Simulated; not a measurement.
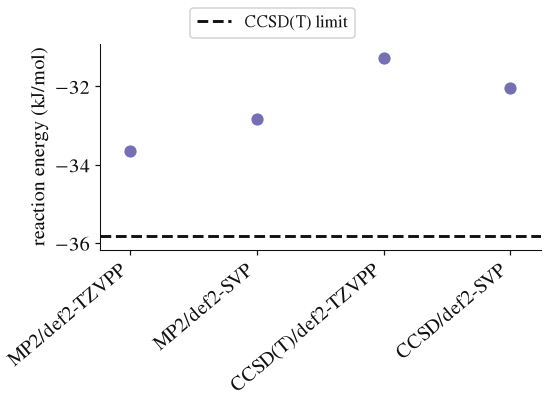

Electronic reaction energy of C₂H₇AlO₂ (C[CH2][Al]([OH])[OH]) + HCl (Cl) → C₂H₆AlClO (C[CH2][Al]([OH])[Cl]) + H₂O (O) (SMILES in brackets) at several levels (functionals in def2-TZVPP unless a basis is named), isolated molecules at PBE0-D4 triple-zeta geometries, minima by their frequencies, no zero-point or thermal terms. The line is frozen-core CCSD(T) at the basis limit (MP2 extrapolated from triple and quadruple zeta, plus CCSD(T) less MP2 in a smaller set). The distance of MP2/def2-TZVPP, MP2/def2-SVP, CCSD(T)/def2-TZVPP and CCSD/def2-SVP to the limit includes basis error. The limit lies 4.5 kJ/mol from CCSD(T)/def2-TZVPP, so the line itself is uncertain by a part of that.

### Which level comes closest to the line (CCSD(T) limit), and which misses most?

Closest MP2/def2-TZVPP (−33.6 kJ/mol), against −35.8 kJ/mol; farthest CCSD(T)/def2-TZVPP (−31.3 kJ/mol).

### Give the values.

```tsv
level	kJ/mol	less CCSD(T) limit
MP2/def2-TZVPP	−33.6	2.2
MP2/def2-SVP	−32.8	3.0
CCSD(T)/def2-TZVPP	−31.3	4.5
CCSD/def2-SVP	−32.0	3.8
CCSD(T) limit	−35.8	0.0
```

Caveats: one conformer of each flexible molecule.
